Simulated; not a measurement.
## Run report: GeH$_{4}$, molecular dynamics (part 1 of 4)

GeH$_{4}$, computed with RKS BHLYP-D4/def2-SVPD.

It belongs to a series of runs on one base structure; here: dynamics from the last frame of an earlier run. Figures and captions count atoms from 1; the log counts them from 0 in places.

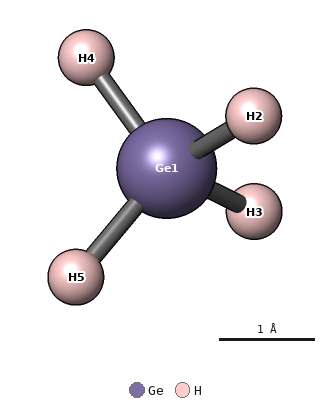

Fig. 1: The starting structure (ball-and-stick view, seen at a tilt; atoms are numbered from 1 in the order of the input). Sticks mark near contacts. Bond lengths as drawn: Ge–H 1.49 to 1.60 Å.

**Input**
```yaml
crystal:
  periodic: [false, false, false]
  atoms:
    - { symbol: Ge, position_ang: [-0.000159, -0.001873, 0.000365] }
    - { symbol: H, position_ang: [0.061242, 0.133094, 1.512901] }
    - { symbol: H, position_ang: [1.503276, 0.069713, -0.556164] }
    - { symbol: H, position_ang: [-0.772515, 1.19805, -0.439097] }
    - { symbol: H, position_ang: [-0.753972, -1.265877, -0.522626] }
basis:
  gaussian: { orbitals: def2-SVPD }
hamiltonian:
  xc: { name: BHLYP }
  dispersion: d4
md:
  timestep: 0.5
  n_steps: 250
  ensemble: nvt_langevin
  temperature: 100.0
  initial_velocities: maxwell_boltzmann
  seed: 449190
  friction: 0.02
```

Launched with:
```bash
dft run input.yaml --threads 1 --pin off --max-ram 2048MiB --backend cpu --events-out ev --progress --plain --runs-dir out
```

**Output**
```
Engine: dft, aarch64-unknown-linux-gnu
Functional definition: BHLYP
  parameter a = 0.5
  exchange = (1 - a)*b88_x + a*exact_x
  correlation = lyp_c
729 factors; integrals over basis functions are off by at most 3.6e-4 eV
mean field evaluation 1: about -56574.9895 eV, gradient 9.6e0 eV
mean field evaluation 2: about -56575.0792 eV, gradient 6.6e0 eV
mean field evaluation 4: about -56575.1125 eV, gradient 1.5e-1 eV
mean field evaluation 8: about -56575.1170 eV, gradient 1.8e-3 eV
mean field -56575.11700176 eV, -2079.0972018231 hartree, gradient 4.6e-5 eV, S^2 0.000000; 0 other end points of the search recorded, 0 dependent functions left out
the calculation of the forces begins
reference -56575.11714708 eV, -2079.0972071634 hartree; 18, 18 occupied and 52, 52 virtual orbitals, 729 factors
md step     0: t =     0.00 fs  T =    80.0 K  F+E_penalty+E_count = -56575.16760644 eV  E_kin = 0.051704 eV  (20 SCF iters)
these checks for a lower state are left out or cut short: starts, cluster_reference, orbital_swaps, neighbouring_geometries, increment
729 factors; integrals over basis functions are off by at most 3.5e-4 eV
mean field evaluation 16: about -56575.1028 eV, gradient 1.4e-5 eV
mean field -56575.10278901 eV, -2079.0966795140 hartree, gradient 9.0e-5 eV, S^2 0.000000; 0 other end points of the search recorded, 0 dependent functions left out
the calculation of the forces begins
reference -56575.10293442 eV, -2079.0966848580 hartree; 18, 18 occupied and 52, 52 virtual orbitals, 729 factors
md step     1: t =     0.50 fs  T =    62.3 K  F+E_penalty+E_count = -56575.15340413 eV  E_kin = 0.040277 eV  (23 SCF iters)
[... from here on the SCF iterations and repeated set-up lines of each step are left out, up to the last step ...]
md step     2: t =     1.00 fs  T =    47.3 K  F+E_penalty+E_count = -56575.14494505 eV  E_kin = 0.030583 eV  (23 SCF iters)
md step     3: t =     1.50 fs  T =    43.4 K  F+E_penalty+E_count = -56575.14382175 eV  E_kin = 0.028042 eV  (23 SCF iters)
md step     4: t =     2.00 fs  T =    60.8 K  F+E_penalty+E_count = -56575.15012248 eV  E_kin = 0.039311 eV  (23 SCF iters)
md step     5: t =     2.50 fs  T =    79.9 K  F+E_penalty+E_count = -56575.16203194 eV  E_kin = 0.051639 eV  (23 SCF iters)
md step     6: t =     3.00 fs  T =   100.5 K  F+E_penalty+E_count = -56575.17726594 eV  E_kin = 0.064937 eV  (23 SCF iters)
md step     7: t =     3.50 fs  T =   123.3 K  F+E_penalty+E_count = -56575.19360903 eV  E_kin = 0.079673 eV  (26 SCF iters)
md step     8: t =     4.00 fs  T =   130.6 K  F+E_penalty+E_count = -56575.20840485 eV  E_kin = 0.084435 eV  (25 SCF iters)
md step     9: t =     4.50 fs  T =   145.8 K  F+E_penalty+E_count = -56575.22010716 eV  E_kin = 0.094217 eV  (26 SCF iters)
md step    10: t =     5.00 fs  T =   148.1 K  F+E_penalty+E_count = -56575.22806470 eV  E_kin = 0.095692 eV  (26 SCF iters)
md step    11: t =     5.50 fs  T =   137.1 K  F+E_penalty+E_count = -56575.23169021 eV  E_kin = 0.088614 eV  (26 SCF iters)
md step    12: t =     6.00 fs  T =   138.2 K  F+E_penalty+E_count = -56575.23128446 eV  E_kin = 0.089322 eV  (26 SCF iters)
md step    13: t =     6.50 fs  T =   142.0 K  F+E_penalty+E_count = -56575.22772924 eV  E_kin = 0.091761 eV  (26 SCF iters)
md step    14: t =     7.00 fs  T =   129.4 K  F+E_penalty+E_count = -56575.22151206 eV  E_kin = 0.083621 eV  (26 SCF iters)
md step    15: t =     7.50 fs  T =   119.9 K  F+E_penalty+E_count = -56575.21422259 eV  E_kin = 0.077490 eV  (25 SCF iters)
md step    16: t =     8.00 fs  T =   108.4 K  F+E_penalty+E_count = -56575.20690976 eV  E_kin = 0.070034 eV  (21 SCF iters)
md step    17: t =     8.50 fs  T =    98.8 K  F+E_penalty+E_count = -56575.20062860 eV  E_kin = 0.063848 eV  (26 SCF iters)
md step    18: t =     9.00 fs  T =    84.5 K  F+E_penalty+E_count = -56575.19852494 eV  E_kin = 0.054629 eV  (26 SCF iters)
md step    19: t =     9.50 fs  T =    82.7 K  F+E_penalty+E_count = -56575.20157995 eV  E_kin = 0.053472 eV  (26 SCF iters)
md step    20: t =    10.00 fs  T =    83.2 K  F+E_penalty+E_count = -56575.20887841 eV  E_kin = 0.053775 eV  (26 SCF iters)
md step    21: t =    10.50 fs  T =   110.3 K  F+E_penalty+E_count = -56575.22007937 eV  E_kin = 0.071279 eV  (26 SCF iters)
md step    22: t =    11.00 fs  T =   136.9 K  F+E_penalty+E_count = -56575.23202451 eV  E_kin = 0.088470 eV  (26 SCF iters)
md step    23: t =    11.50 fs  T =   133.1 K  F+E_penalty+E_count = -56575.24137821 eV  E_kin = 0.086035 eV  (26 SCF iters)
md step    24: t =    12.00 fs  T =   146.5 K  F+E_penalty+E_count = -56575.24758939 eV  E_kin = 0.094656 eV  (25 SCF iters)
md step    25: t =    12.50 fs  T =   134.1 K  F+E_penalty+E_count = -56575.25002307 eV  E_kin = 0.086643 eV  (26 SCF iters)
md step    26: t =    13.00 fs  T =   141.7 K  F+E_penalty+E_count = -56575.24810415 eV  E_kin = 0.091608 eV  (26 SCF iters)
md step    27: t =    13.50 fs  T =   117.6 K  F+E_penalty+E_count = -56575.24255499 eV  E_kin = 0.076032 eV  (26 SCF iters)
md step    28: t =    14.00 fs  T =   103.5 K  F+E_penalty+E_count = -56575.23537324 eV  E_kin = 0.066919 eV  (26 SCF iters)
md step    29: t =    14.50 fs  T =    93.7 K  F+E_penalty+E_count = -56575.22767815 eV  E_kin = 0.060526 eV  (26 SCF iters)
md step    30: t =    15.00 fs  T =    77.8 K  F+E_penalty+E_count = -56575.22075568 eV  E_kin = 0.050259 eV  (26 SCF iters)
md step    31: t =    15.50 fs  T =    80.8 K  F+E_penalty+E_count = -56575.21574537 eV  E_kin = 0.052214 eV  (26 SCF iters)
md step    32: t =    16.00 fs  T =    71.7 K  F+E_penalty+E_count = -56575.21207157 eV  E_kin = 0.046361 eV  (23 SCF iters)
md step    33: t =    16.50 fs  T =    71.0 K  F+E_penalty+E_count = -56575.21000448 eV  E_kin = 0.045868 eV  (22 SCF iters)
md step    34: t =    17.00 fs  T =    77.1 K  F+E_penalty+E_count = -56575.21039698 eV  E_kin = 0.049819 eV  (23 SCF iters)
md step    35: t =    17.50 fs  T =    75.1 K  F+E_penalty+E_count = -56575.21337564 eV  E_kin = 0.048569 eV  (23 SCF iters)
md step    36: t =    18.00 fs  T =    78.9 K  F+E_penalty+E_count = -56575.21864999 eV  E_kin = 0.050967 eV  (23 SCF iters)
md step    37: t =    18.50 fs  T =    94.0 K  F+E_penalty+E_count = -56575.22494674 eV  E_kin = 0.060724 eV  (26 SCF iters)
md step    38: t =    19.00 fs  T =   104.4 K  F+E_penalty+E_count = -56575.23019775 eV  E_kin = 0.067484 eV  (26 SCF iters)
md step    39: t =    19.50 fs  T =   104.3 K  F+E_penalty+E_count = -56575.23363266 eV  E_kin = 0.067400 eV  (26 SCF iters)
md step    40: t =    20.00 fs  T =   114.3 K  F+E_penalty+E_count = -56575.23499070 eV  E_kin = 0.073874 eV  (26 SCF iters)
md step    41: t =    20.50 fs  T =   127.8 K  F+E_penalty+E_count = -56575.23305339 eV  E_kin = 0.082588 eV  (26 SCF iters)
md step    42: t =    21.00 fs  T =   121.3 K  F+E_penalty+E_count = -56575.22765760 eV  E_kin = 0.078411 eV  (26 SCF iters)
md step    43: t =    21.50 fs  T =   104.7 K  F+E_penalty+E_count = -56575.22019805 eV  E_kin = 0.067695 eV  (26 SCF iters)
md step    44: t =    22.00 fs  T =   100.6 K  F+E_penalty+E_count = -56575.21240747 eV  E_kin = 0.065014 eV  (26 SCF iters)
md step    45: t =    22.50 fs  T =    93.9 K  F+E_penalty+E_count = -56575.20466750 eV  E_kin = 0.060709 eV  (26 SCF iters)
md step    46: t =    23.00 fs  T =    70.6 K  F+E_penalty+E_count = -56575.19783465 eV  E_kin = 0.045632 eV  (26 SCF iters)
md step    47: t =    23.50 fs  T =    64.3 K  F+E_penalty+E_count = -56575.19322385 eV  E_kin = 0.041580 eV  (26 SCF iters)
md step    48: t =    24.00 fs  T =    66.9 K  F+E_penalty+E_count = -56575.19083516 eV  E_kin = 0.043241 eV  (26 SCF iters)
md step    49: t =    24.50 fs  T =    68.0 K  F+E_penalty+E_count = -56575.19026383 eV  E_kin = 0.043959 eV  (26 SCF iters)
md step    50: t =    25.00 fs  T =    73.4 K  F+E_penalty+E_count = -56575.19161006 eV  E_kin = 0.047463 eV  (26 SCF iters)
md step    51: t =    25.50 fs  T =    81.0 K  F+E_penalty+E_count = -56575.19478049 eV  E_kin = 0.052320 eV  (21 SCF iters)
md step    52: t =    26.00 fs  T =    91.9 K  F+E_penalty+E_count = -56575.19962948 eV  E_kin = 0.059374 eV  (25 SCF iters)
md step    53: t =    26.50 fs  T =    94.9 K  F+E_penalty+E_count = -56575.20492360 eV  E_kin = 0.061338 eV  (26 SCF iters)
md step    54: t =    27.00 fs  T =    97.2 K  F+E_penalty+E_count = -56575.20909847 eV  E_kin = 0.062809 eV  (26 SCF iters)
md step    55: t =    27.50 fs  T =    97.1 K  F+E_penalty+E_count = -56575.21191892 eV  E_kin = 0.062729 eV  (26 SCF iters)
md step    56: t =    28.00 fs  T =    98.1 K  F+E_penalty+E_count = -56575.21338685 eV  E_kin = 0.063415 eV  (26 SCF iters)
md step    57: t =    28.50 fs  T =   103.8 K  F+E_penalty+E_count = -56575.21322441 eV  E_kin = 0.067111 eV  (26 SCF iters)
md step    58: t =    29.00 fs  T =   104.1 K  F+E_penalty+E_count = -56575.21145211 eV  E_kin = 0.067302 eV  (26 SCF iters)
md step    59: t =    29.50 fs  T =   105.8 K  F+E_penalty+E_count = -56575.20883107 eV  E_kin = 0.068371 eV  (26 SCF iters)
md step    60: t =    30.00 fs  T =    96.0 K  F+E_penalty+E_count = -56575.20586949 eV  E_kin = 0.062061 eV  (26 SCF iters)
md step    61: t =    30.50 fs  T =    99.5 K  F+E_penalty+E_count = -56575.20377191 eV  E_kin = 0.064321 eV  (26 SCF iters)
md step    62: t =    31.00 fs  T =   105.3 K  F+E_penalty+E_count = -56575.20352616 eV  E_kin = 0.068078 eV  (23 SCF iters)
md step    63: t =    31.50 fs  T =   104.9 K  F+E_penalty+E_count = -56575.20495476 eV  E_kin = 0.067766 eV  (23 SCF iters)
md step    64: t =    32.00 fs  T =   117.0 K  F+E_penalty+E_count = -56575.20777255 eV  E_kin = 0.075627 eV  (26 SCF iters)
md step    65: t =    32.50 fs  T =   128.9 K  F+E_penalty+E_count = -56575.21205402 eV  E_kin = 0.083291 eV  (25 SCF iters)
md step    66: t =    33.00 fs  T =   138.6 K  F+E_penalty+E_count = -56575.21750891 eV  E_kin = 0.089576 eV  (26 SCF iters)
md step    67: t =    33.50 fs  T =   132.2 K  F+E_penalty+E_count = -56575.22253880 eV  E_kin = 0.085423 eV  (26 SCF iters)
md step    68: t =    34.00 fs  T =   133.0 K  F+E_penalty+E_count = -56575.22673435 eV  E_kin = 0.085938 eV  (21 SCF iters)
md step    69: t =    34.50 fs  T =   123.0 K  F+E_penalty+E_count = -56575.22978303 eV  E_kin = 0.079482 eV  (26 SCF iters)
md step    70: t =    35.00 fs  T =   122.6 K  F+E_penalty+E_count = -56575.23258032 eV  E_kin = 0.079237 eV  (25 SCF iters)
md step    71: t =    35.50 fs  T =   128.1 K  F+E_penalty+E_count = -56575.23568396 eV  E_kin = 0.082803 eV  (26 SCF iters)
md step    72: t =    36.00 fs  T =   139.3 K  F+E_penalty+E_count = -56575.23904131 eV  E_kin = 0.090044 eV  (26 SCF iters)
md step    73: t =    36.50 fs  T =   145.9 K  F+E_penalty+E_count = -56575.24295340 eV  E_kin = 0.094295 eV  (26 SCF iters)
md step    74: t =    37.00 fs  T =   150.9 K  F+E_penalty+E_count = -56575.24617451 eV  E_kin = 0.097505 eV  (25 SCF iters)
md step    75: t =    37.50 fs  T =   162.2 K  F+E_penalty+E_count = -56575.24755400 eV  E_kin = 0.104843 eV  (26 SCF iters)
md step    76: t =    38.00 fs  T =   155.7 K  F+E_penalty+E_count = -56575.24716290 eV  E_kin = 0.100645 eV  (26 SCF iters)
md step    77: t =    38.50 fs  T =   152.3 K  F+E_penalty+E_count = -56575.24548101 eV  E_kin = 0.098455 eV  (25 SCF iters)
md step    78: t =    39.00 fs  T =   135.3 K  F+E_penalty+E_count = -56575.24242538 eV  E_kin = 0.087464 eV  (26 SCF iters)
md step    79: t =    39.50 fs  T =   141.2 K  F+E_penalty+E_count = -56575.23862645 eV  E_kin = 0.091276 eV  (26 SCF iters)
md step    80: t =    40.00 fs  T =   110.5 K  F+E_penalty+E_count = -56575.23516165 eV  E_kin = 0.071446 eV  (26 SCF iters)
md step    81: t =    40.50 fs  T =   100.3 K  F+E_penalty+E_count = -56575.23272940 eV  E_kin = 0.064804 eV  (25 SCF iters)
md step    82: t =    41.00 fs  T =   102.2 K  F+E_penalty+E_count = -56575.23052993 eV  E_kin = 0.066026 eV  (25 SCF iters)
md step    83: t =    41.50 fs  T =   109.5 K  F+E_penalty+E_count = -56575.22818379 eV  E_kin = 0.070748 eV  (26 SCF iters)
md step    84: t =    42.00 fs  T =   113.2 K  F+E_penalty+E_count = -56575.22524571 eV  E_kin = 0.073169 eV  (26 SCF iters)
md step    85: t =    42.50 fs  T =   105.9 K  F+E_penalty+E_count = -56575.22166730 eV  E_kin = 0.068471 eV  (21 SCF iters)
md step    86: t =    43.00 fs  T =   101.8 K  F+E_penalty+E_count = -56575.21808368 eV  E_kin = 0.065816 eV  (25 SCF iters)
md step    87: t =    43.50 fs  T =   107.8 K  F+E_penalty+E_count = -56575.21459447 eV  E_kin = 0.069680 eV  (25 SCF iters)
md step    88: t =    44.00 fs  T =   102.9 K  F+E_penalty+E_count = -56575.21116016 eV  E_kin = 0.066479 eV  (26 SCF iters)
md step    89: t =    44.50 fs  T =   115.4 K  F+E_penalty+E_count = -56575.20781538 eV  E_kin = 0.074611 eV  (23 SCF iters)
md step    90: t =    45.00 fs  T =   125.9 K  F+E_penalty+E_count = -56575.20408344 eV  E_kin = 0.081380 eV  (23 SCF iters)
md step    91: t =    45.50 fs  T =   116.4 K  F+E_penalty+E_count = -56575.20028117 eV  E_kin = 0.075209 eV  (23 SCF iters)
md step    92: t =    46.00 fs  T =   104.9 K  F+E_penalty+E_count = -56575.19667319 eV  E_kin = 0.067774 eV  (23 SCF iters)
md step    93: t =    46.50 fs  T =   100.6 K  F+E_penalty+E_count = -56575.19269714 eV  E_kin = 0.065008 eV  (23 SCF iters)
md step    94: t =    47.00 fs  T =    95.0 K  F+E_penalty+E_count = -56575.18761717 eV  E_kin = 0.061415 eV  (26 SCF iters)
md step    95: t =    47.50 fs  T =    87.6 K  F+E_penalty+E_count = -56575.18153001 eV  E_kin = 0.056594 eV  (26 SCF iters)
md step    96: t =    48.00 fs  T =    79.0 K  F+E_penalty+E_count = -56575.17569339 eV  E_kin = 0.051028 eV  (26 SCF iters)
md step    97: t =    48.50 fs  T =    66.9 K  F+E_penalty+E_count = -56575.17195217 eV  E_kin = 0.043214 eV  (26 SCF iters)
md step    98: t =    49.00 fs  T =    68.2 K  F+E_penalty+E_count = -56575.17133289 eV  E_kin = 0.044071 eV  (26 SCF iters)
md step    99: t =    49.50 fs  T =    70.0 K  F+E_penalty+E_count = -56575.17359938 eV  E_kin = 0.045219 eV  (26 SCF iters)
md step   100: t =    50.00 fs  T =    81.1 K  F+E_penalty+E_count = -56575.17991049 eV  E_kin = 0.052396 eV  (26 SCF iters)
md step   101: t =    50.50 fs  T =   107.4 K  F+E_penalty+E_count = -56575.19035759 eV  E_kin = 0.069412 eV  (26 SCF iters)
md step   102: t =    51.00 fs  T =   109.6 K  F+E_penalty+E_count = -56575.20165266 eV  E_kin = 0.070862 eV  (20 SCF iters)
md step   103: t =    51.50 fs  T =   133.2 K  F+E_penalty+E_count = -56575.21262479 eV  E_kin = 0.086071 eV  (26 SCF iters)
md step   104: t =    52.00 fs  T =   146.2 K  F+E_penalty+E_count = -56575.22318723 eV  E_kin = 0.094465 eV  (26 SCF iters)
md step   105: t =    52.50 fs  T =   139.9 K  F+E_penalty+E_count = -56575.23157603 eV  E_kin = 0.090444 eV  (26 SCF iters)
md step   106: t =    53.00 fs  T =   157.9 K  F+E_penalty+E_count = -56575.23744941 eV  E_kin = 0.102057 eV  (26 SCF iters)
md step   107: t =    53.50 fs  T =   156.6 K  F+E_penalty+E_count = -56575.24078356 eV  E_kin = 0.101179 eV  (26 SCF iters)
md step   108: t =    54.00 fs  T =   140.9 K  F+E_penalty+E_count = -56575.24143460 eV  E_kin = 0.091067 eV  (26 SCF iters)
md step   109: t =    54.50 fs  T =   129.0 K  F+E_penalty+E_count = -56575.24138647 eV  E_kin = 0.083349 eV  (26 SCF iters)
md step   110: t =    55.00 fs  T =   132.6 K  F+E_penalty+E_count = -56575.24193903 eV  E_kin = 0.085723 eV  (26 SCF iters)
md step   111: t =    55.50 fs  T =   139.0 K  F+E_penalty+E_count = -56575.24247246 eV  E_kin = 0.089867 eV  (26 SCF iters)
md step   112: t =    56.00 fs  T =   146.2 K  F+E_penalty+E_count = -56575.24302911 eV  E_kin = 0.094464 eV  (26 SCF iters)
md step   113: t =    56.50 fs  T =   164.2 K  F+E_penalty+E_count = -56575.24380447 eV  E_kin = 0.106124 eV  (26 SCF iters)
md step   114: t =    57.00 fs  T =   163.5 K  F+E_penalty+E_count = -56575.24471348 eV  E_kin = 0.105679 eV  (25 SCF iters)
md step   115: t =    57.50 fs  T =   154.4 K  F+E_penalty+E_count = -56575.24557460 eV  E_kin = 0.099763 eV  (25 SCF iters)
md step   116: t =    58.00 fs  T =   159.0 K  F+E_penalty+E_count = -56575.24596191 eV  E_kin = 0.102748 eV  (26 SCF iters)
md step   117: t =    58.50 fs  T =   162.4 K  F+E_penalty+E_count = -56575.24485348 eV  E_kin = 0.104929 eV  (26 SCF iters)
md step   118: t =    59.00 fs  T =   162.4 K  F+E_penalty+E_count = -56575.24165219 eV  E_kin = 0.104985 eV  (22 SCF iters)
md step   119: t =    59.50 fs  T =   152.5 K  F+E_penalty+E_count = -56575.23654760 eV  E_kin = 0.098575 eV  (25 SCF iters)
md step   120: t =    60.00 fs  T =   139.3 K  F+E_penalty+E_count = -56575.23015051 eV  E_kin = 0.090002 eV  (26 SCF iters)
md step   121: t =    60.50 fs  T =   121.9 K  F+E_penalty+E_count = -56575.22346688 eV  E_kin = 0.078809 eV  (26 SCF iters)
md step   122: t =    61.00 fs  T =   109.9 K  F+E_penalty+E_count = -56575.21707846 eV  E_kin = 0.071040 eV  (25 SCF iters)
md step   123: t =    61.50 fs  T =    87.3 K  F+E_penalty+E_count = -56575.21143636 eV  E_kin = 0.056413 eV  (26 SCF iters)
md step   124: t =    62.00 fs  T =    73.1 K  F+E_penalty+E_count = -56575.20768428 eV  E_kin = 0.047245 eV  (26 SCF iters)
md step   125: t =    62.50 fs  T =    66.3 K  F+E_penalty+E_count = -56575.20532041 eV  E_kin = 0.042872 eV  (26 SCF iters)
md step   126: t =    63.00 fs  T =    58.1 K  F+E_penalty+E_count = -56575.20380949 eV  E_kin = 0.037578 eV  (26 SCF iters)
md step   127: t =    63.50 fs  T =    51.2 K  F+E_penalty+E_count = -56575.20339845 eV  E_kin = 0.033066 eV  (26 SCF iters)
md step   128: t =    64.00 fs  T =    57.5 K  F+E_penalty+E_count = -56575.20395707 eV  E_kin = 0.037167 eV  (25 SCF iters)
md step   129: t =    64.50 fs  T =    61.2 K  F+E_penalty+E_count = -56575.20520606 eV  E_kin = 0.039538 eV  (26 SCF iters)
md step   130: t =    65.00 fs  T =    65.3 K  F+E_penalty+E_count = -56575.20672951 eV  E_kin = 0.042226 eV  (26 SCF iters)
md step   131: t =    65.50 fs  T =    64.0 K  F+E_penalty+E_count = -56575.20765138 eV  E_kin = 0.041348 eV  (26 SCF iters)
md step   132: t =    66.00 fs  T =    67.5 K  F+E_penalty+E_count = -56575.20766840 eV  E_kin = 0.043649 eV  (26 SCF iters)
md step   133: t =    66.50 fs  T =    79.4 K  F+E_penalty+E_count = -56575.20696617 eV  E_kin = 0.051319 eV  (26 SCF iters)
md step   134: t =    67.00 fs  T =    82.7 K  F+E_penalty+E_count = -56575.20597936 eV  E_kin = 0.053481 eV  (26 SCF iters)
md step   135: t =    67.50 fs  T =    90.2 K  F+E_penalty+E_count = -56575.20547287 eV  E_kin = 0.058284 eV  (26 SCF iters)
md step   136: t =    68.00 fs  T =    96.8 K  F+E_penalty+E_count = -56575.20614032 eV  E_kin = 0.062590 eV  (21 SCF iters)
md step   137: t =    68.50 fs  T =    99.0 K  F+E_penalty+E_count = -56575.20863085 eV  E_kin = 0.064012 eV  (26 SCF iters)
```

Timing: the BHLYP-D4/def2-SVPD dynamics run behind this (5 atoms in its input) took 7.4 min of wall time on one thread of Arm Neoverse V1, with a peak memory of 0.12 GiB. The host was shared, so the time is rough. The program was a development build.
